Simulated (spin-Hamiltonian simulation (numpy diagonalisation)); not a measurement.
# Mo⁵⁺: resonance fields against angle

Each point is a computed resonance of Mo⁵⁺ at 9.4 GHz for one direction of the field in the zy plane. Spin S = 1/2; g = 1.9571, 1.9688 and 1.9167 along x, y and z. Nuclei are left out.

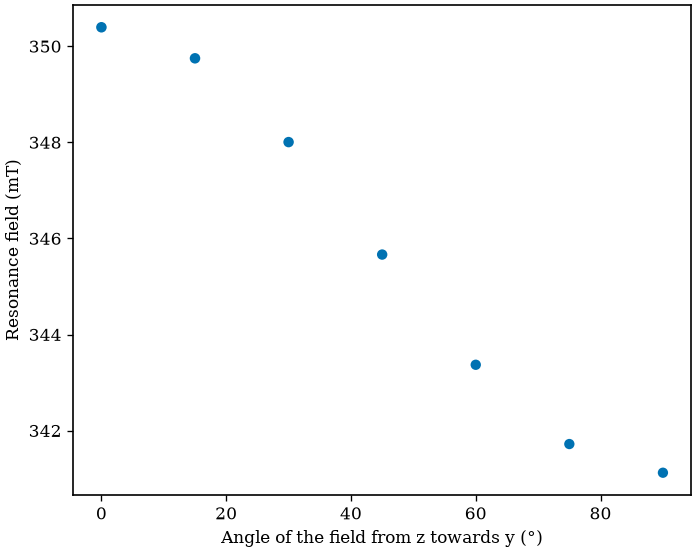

A spin 1/2 has one line at each angle. It sits at 350.4 mT with the field along z and at 341.1 mT along y, which gives g = 1.917 and 1.969 by hν = g μ_B B. In between g follows g² = gz² cos²θ + gy² sin²θ.
